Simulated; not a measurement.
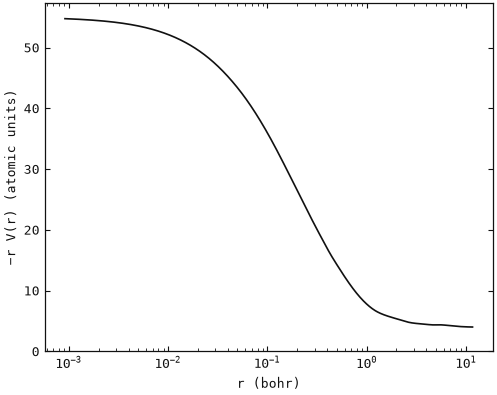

The caesium ion Cs⁴⁺ in the configuration [Kr] 4d9.75 5s2 5p3 6p0.25 (4d: 5 up, 4.75 down, 5p: 3 up, 0 down, 6p: 0.25 up, 0 down). Method: scalar-relativistic Kohn-Sham, SOGGA, spin-polarised, spherical densities, point nucleus; computed with the in-house radial solver.

The plot shows the screened charge −r V(r) of the Kohn-Sham potential of spin up.

What does the plot show?

Close to the nucleus it reaches 54.8, near the nuclear charge 55. It falls through 29.5, midway between the nuclear and the ionic charge, at r = 0.16 bohr, and stands at 4.02 at the end of the plot (r = 12 bohr); the net charge is +4. The exact potential would level off one unit above the net charge.

Run time: the run behind this took 0.23 s of wall time on one thread of Intel Xeon Platinum 8559C. The host was shared with other jobs.
